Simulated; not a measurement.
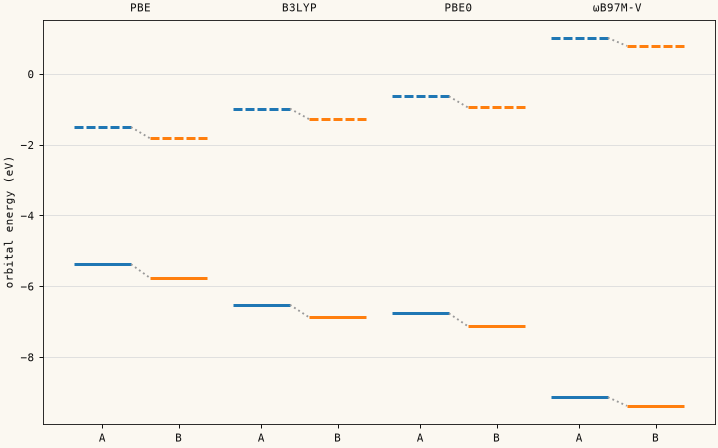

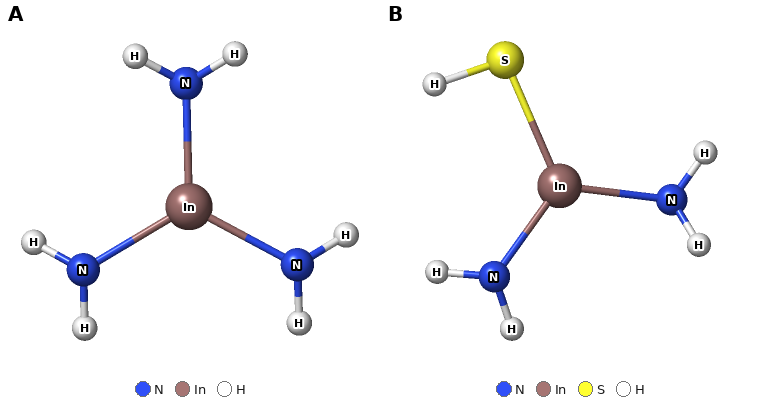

One change: A, InN₃H₆ (SMILES [NH2][In]([NH2])[NH2]), becomes B, InN₂H₅S (SMILES [NH2][In]([NH2])[SH]). NH₂ on In is replaced by SH. HOMO (solid) and LUMO (dashed) computed in def2-TZVPP at PBE0-D4/def2-TZVP geometries, both minima by their frequencies, gas phase. Empty levels above zero depend strongly on the basis.

Question: What does the change do to HOMO and LUMO?

Answer: PBE: the HOMO falls by 0.39 eV, the LUMO falls by 0.32 eV, and the separation goes from 3.88 to 3.94 eV. B3LYP: the HOMO falls by 0.35 eV, the LUMO falls by 0.30 eV, and the separation goes from 5.54 to 5.60 eV. PBE0: the HOMO falls by 0.36 eV, the LUMO falls by 0.31 eV, and the separation goes from 6.13 to 6.18 eV. ωB97M-V: the HOMO falls by 0.25 eV, the LUMO falls by 0.23 eV, and the separation goes from 10.15 to 10.17 eV.

Question: Do the functionals agree on the effect?

Answer: They agree on the direction for both levels; the HOMO shift lies between −0.39 and −0.25 eV and the LUMO shift between −0.32 and −0.23 eV, while the separations themselves differ by up to 6.3 eV between functionals.

Note: core potentials past krypton; spin-orbit coupling is left out, and with In it can shift these values.
